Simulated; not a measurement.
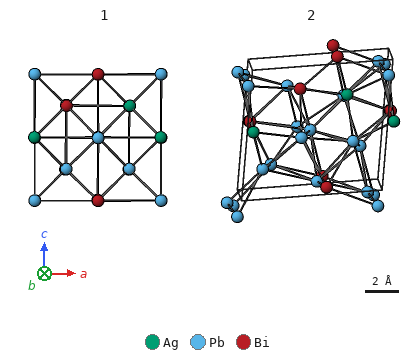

Two geometries of a crystal of Ag$_{2}$Bi$_{3}$Pb$_{11}$ (a generated structure, set up in P1) (coarse preliminary run), drawn at one scale. One is the start of a relaxation, the other its converged end. Style: ball-and-stick. Shown: the cell of the calculation, along the b axis.

Theory: DFT PBEsol, scalar-relativistic, plane waves, PAW. (plane-wave cutoff 420 eV; k-point mesh 2 × 2 × 2; occupations gaussian; smearing width 0.1 eV; mesh shifted by (0.5, 0.5, 0.5); no spin polarisation; cell and atoms relaxed; force threshold 0.04 eV/Å; at most 50 steps)

Which one is relaxed?

Answer. Structure 2 is the relaxed one. Case: elements placed on the bcc lattice at random. A Pb atom moves most relative to the cell: 1.16 Å along [−2 1 −1]. By element the largest moves are Pb 1.16 Å, Bi 1.14 Å, Ag 0.68 Å. The drawn cell changes as follows: a 7.865 → 8.772 Å (+11.5 %), b 7.865 → 6.559 Å (−16.6 %), c 7.865 → 8.185 Å (+4.1 %), α 90.0° → 79.4°, β 90.0° → 81.1°, γ 90.0° → 93.6°; the volume changes by −6.5 %. Some distances before and after: Bi–Pb 5.575 → 3.343 Å, Pb–Pb 5.529 → 3.377 Å, Ag–Bi 3.927 → 5.951 Å, Bi–Pb 5.541 → 3.811 Å. Bond angles that change, for instance: Pb–Pb–Bi 179.4° → 113.8°, Pb–Bi–Pb 178.8° → 114.1°, Pb–Pb–Pb 179.2° → 114.5°. The space group stays P1 (No. 1). After 32 accepted moves (36 points after the start) the energy has fallen by 106 meV per atom. Largest force component: 0.31 eV/Å at the start, 0.033 eV/Å at the end. The pressure goes from −2.76 to −0.01 GPa. The line search rejected the trial steps at points 8, 31 of the run, counted from 0. At 2 points the geometry stayed and the basis and grid were re-selected for the new cell (energy shift of 1.5 meV per atom at most each time).

Limits of the set-up: the k-point mesh may be coarse for a cell with partly filled bands.

The PBEsol cell relaxation behind this (16 atoms in its input) needed 8.3 min on 4 threads of Intel Xeon Platinum 8259CL (Skylake/Cascade Lake), with a peak memory of 1.7 GiB. Launch command: `dft run input.yaml --threads 4 --pin off --max-ram 9216MiB --backend cpu --events-out ev --progress --plain --runs-dir out`. The host was shared, so the time is rough. The program was a development build.
